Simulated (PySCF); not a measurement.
# CH7BO4Si2: what the fields show

Input

```
{"job": {"xc": "PBE0", "basis": "pcSseg-1", "kind": "nmr", "pop": true}, "charge": 0, "multiplicity": 1}
O      2.476947     1.149690     0.349873
B      1.672418     0.064801     0.350612
O      2.114753    -1.104577    -0.172082
C      0.192602     0.214177     0.913027
O     -0.459789    -1.070451     0.911165
Si    -1.811060    -1.244239     0.033611
O     -1.988506     0.266872    -0.599340
Si    -0.887121     1.386482    -0.172649
H      3.343614     0.985906    -0.026365
H      1.474845    -1.815765    -0.105973
H      0.198123     0.564764     1.949008
H     -2.964746    -1.490796     0.880403
H     -1.584571    -2.151871    -1.081195
H     -0.241414     1.835668    -1.397705
H     -1.540509     2.417328     0.625585
```

Launched as:

```sh
OMP_NUM_THREADS=1 python ens_run.py task.json out
```

Geometry: GFN2-xTB.

Computed with PBE0/pcSseg-1, SCF density, gas phase, non-relativistic (PySCF 2.14.0).

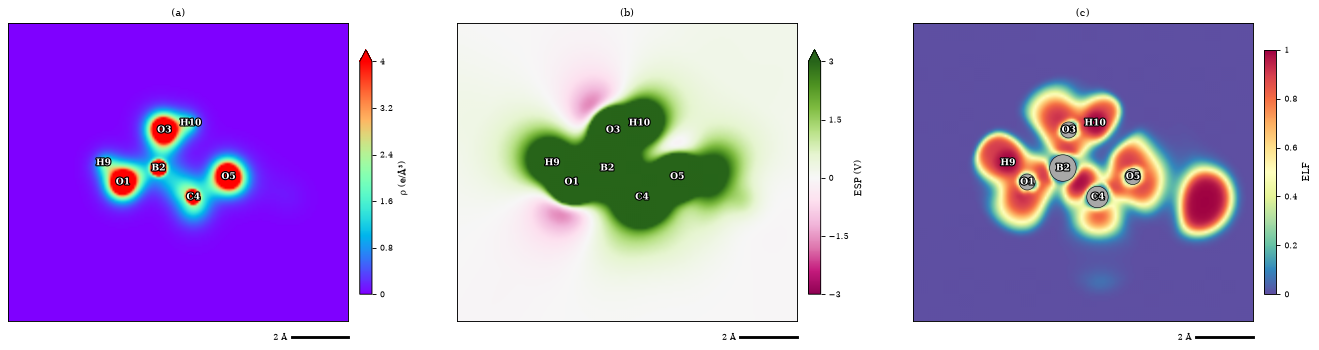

Figure 1. (a) electron density; (b) electrostatic potential; (c) ELF on the plane of atoms B2, O3 and H10. Grey discs cover the atomic cores in the ELF map.

Question: What does the map show?

Answer: Atoms in the plane: O, B, C and H.
B–O (1.35 Å): the density is about 2.2 e/Å³ at the midpoint; the ELF peaks at about 0.90 between the atoms: a short, strongly polar bond.
C–O (1.44 Å): ρ is about 1.8 e/Å³ halfway, with its minimum of 1.6 e/Å³ about 0.5 Å from C; the ELF peaks at about 0.85 between the atoms; a polar covalent bond.
C–B (1.59 Å): ρ is about 1.4 e/Å³ halfway; the ELF peaks at about 1 between the atoms: a covalent bond.
O–H (0.96 Å): ρ at the midpoint is about 3.7 e/Å³; the ELF climbs to about 1 towards the hydrogen, as it does in any bond to H; a covalent bond by its length.
The ELF also peaks beside O1, O5 and O3, away from the bonds: lone-pair regions.
In this plane, outside the dense part of the molecule, the potential is most negative (−1.6 V) near O3.

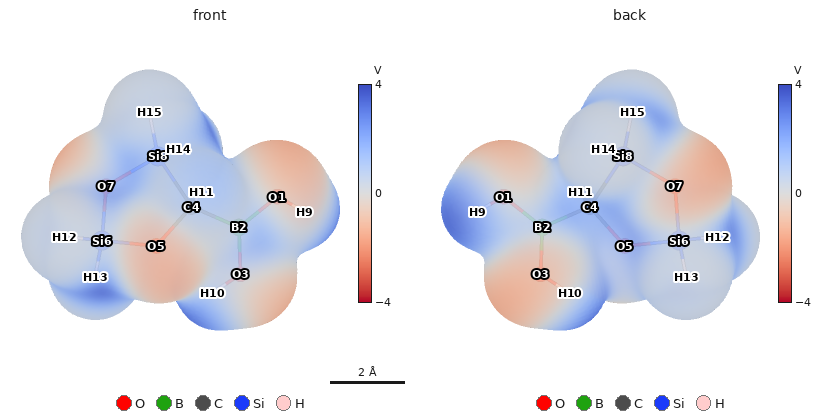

Figure 2. The molecular electrostatic potential painted on the density surface at 0.004 e/bohr³, seen from the front and from behind; red is negative and blue positive.

Question: Where is the surface potential most negative and most positive?

Answer: The most negative region (about −1.4 V) lies over O7, the most positive (about +3.1 V) over Si6 and H9. O7 is a likely acceptor of a hydrogen bond.

Question: What dipole moment does the calculation give?

Answer: Its dipole moment is 0.62 D.

Run time: the PBE0/pcSseg-1 NMR shielding run behind this (15 atoms in its input) took 35 s of wall time on one thread of Arm Neoverse V1, with a peak memory of 0.83 GiB. The host was shared, so the time is rough.
